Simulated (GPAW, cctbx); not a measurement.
# How the cutoff changes the density of SiC

SiC (space group F4̄3m, No. 216), with a = 4.389 Å. Three structure factors of the conventional cell, by PBE in GPAW, with cutoffs from 300 eV to 750 eV on a 7 × 7 × 7 mesh. The cell and the atoms were relaxed with PBE first.

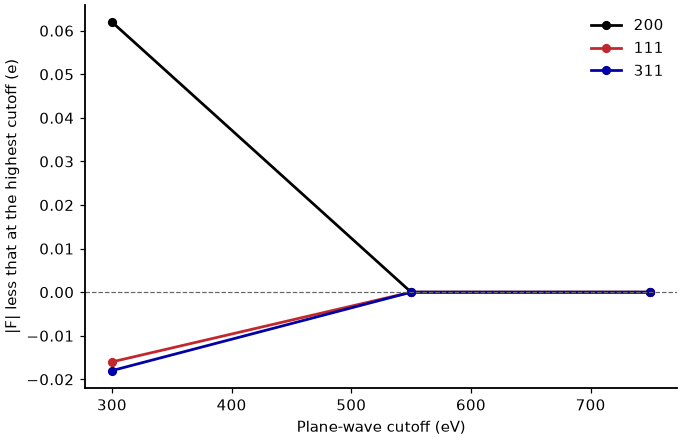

At 300 eV the worst of the three is off by 0.062 e from the last run. From 550 eV on, all three stay within 0.005 e of it. Bonding changes these structure factors by 0.99, 0.78 and 0.28 e.

Unless a measurement is named, the values are calculated.

What the underlying runs cost (SiC), on shared hosts:

| program | run | level | atoms | k-mesh | cutoff | hardware | wall time |
| --- | --- | --- | --- | --- | --- | --- | --- |
| GPAW | SCF and density | PBE | 2 | 7×7×7 | 550 eV | 4 MPI ranks of Intel Xeon Platinum 8488C (Sapphire Rapids) | 5.2 s |
| GPAW | SCF and density | PBE | 2 | 7×7×7 | 300 eV | 4 MPI ranks of Arm Neoverse V1 | 3.5 s |
| GPAW | SCF and density | PBE | 2 | 7×7×7 | 750 eV | 4 MPI ranks of Arm Neoverse V1 | 4.2 s |
| cctbx | structure factors | – | – | – | – | 1 thread of Arm Neoverse V1 | 0.27 s |

Each time is that of one step. Some steps read the files of earlier runs, which need not all be listed here.
